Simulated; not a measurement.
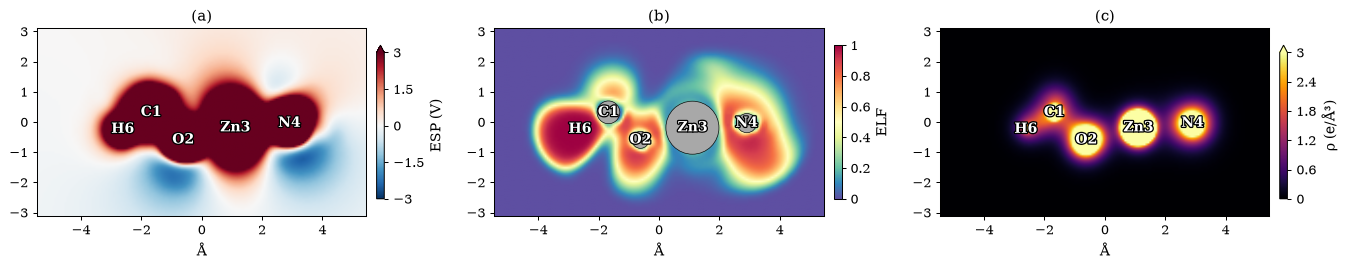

The picture shows: CH$_{5}$NOZn. (a) electrostatic potential; (b) ELF; (c) total electron density on the plane of atoms O2, Zn3 and N4. Grey discs cover the atomic cores in the ELF map.

Geometry: PBE0-D4/def2-TZVP.

These are results of RKS PBE0-D4/def2-TZVPP, not measurements.

| atom | x (Å) | y (Å) | z (Å) |
| --- | --- | --- | --- |
| C | 0.2842 | 1.9170 | 0.1371 |
| O | 0.5482 | 0.7107 | 0.7930 |
| Zn | 0.0563 | -0.9001 | 0.2541 |
| N | -0.3264 | -2.6371 | -0.0795 |
| H | 0.7260 | 1.9628 | -0.8685 |
| H | 0.7185 | 2.7376 | 0.7200 |
| H | -0.7909 | 2.1227 | 0.0364 |
| H | 0.0911 | -3.0312 | -0.9116 |
| H | -1.3070 | -2.8824 | -0.0810 |

### Describe what can be read from this map.

- The section cuts through C, O, Zn, N and H sites.
- C–O (1.40 Å): ρ at the midpoint is about 2.1 e/Å³, with its minimum of 1.8 e/Å³ about 0.5 Å from C; the ELF peaks at about 0.90 between the atoms; a shared but strongly polarised pair.
- Zn–O (1.77 Å): the density is about 0.95 e/Å³ at the midpoint; the ELF peaks at about 0.85 in the valence shell of O, 0.6 Å from its nucleus, and is about 0.20 at the midpoint.
- Zn–N (1.81 Å): ρ at the midpoint is about 0.92 e/Å³; the ELF peaks at about 0.90 in the valence shell of N, 0.6 Å from its nucleus, and is about 0.30 at the midpoint.
- C–H (1.10 Å): the density is about 2 e/Å³ at the midpoint; the ELF climbs to about 1 towards the hydrogen, as it does in any bond to H (an ordinary covalent bond to hydrogen).
- The ELF also peaks beside O2 and N4, away from the bonds: lone-pair regions.
- Outside the dense part of the molecule the potential is most negative (−2.4 V) near N4.

The PBE0-D4/def2-TZVPP single point behind this (9 atoms in its input) needed 0.9 s of wall time on 4 threads of AMD EPYC 9R45. Command: `dft run in.yaml --threads 4 --pin off --events-out ev --progress --plain --max-ram 10444MiB`. The host was shared, so the time is rough. The program was a development build.
